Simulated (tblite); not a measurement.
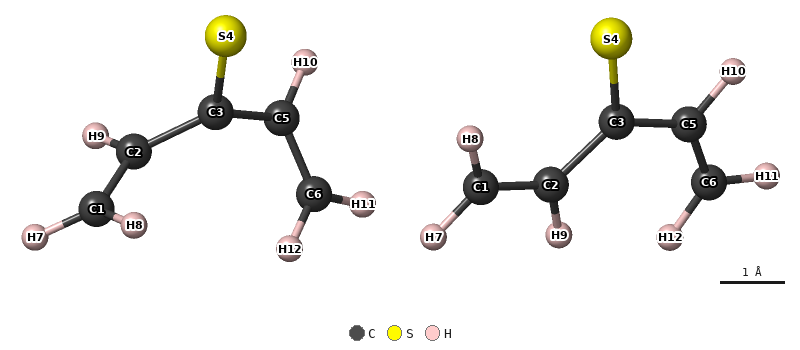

Two geometries of C₅H₆S (charge −1, multiplicity 2), drawn at one scale. One is the start of a relaxation, the other its converged end. A ball-and-stick model, seen at a tilt.

All numbers below come from GFN2-xTB geometry optimisation, gas phase in tblite 0.8.0. 

**Which of the two is the end point?**

The right one is the relaxed one. The largest move after the best rigid fit is that of H9, 1.87 Å. By element the largest moves are H 1.87 Å, C 0.62 Å, S 0.25 Å. Some distances before and after: C3–C5 1.463 → 1.420 Å, C1–H8 1.098 → 1.076 Å, C5–C6 1.329 → 1.350 Å, C2–C3 1.442 → 1.423 Å. Among the angles between lasting bonds that change: C3–C5–C6 119.4° → 129.1°, C3–C5–H10 122.3° → 113.9°, C5–C6–H12 116.5° → 123.2°. Groups turn about C2–C3 by about 65°, C3–C5 by about 55°. After 72 geometry steps the energy has fallen by 0.993 eV. The run took 0.3 s on 1 thread of Arm Neoverse V2, with other jobs on the host.
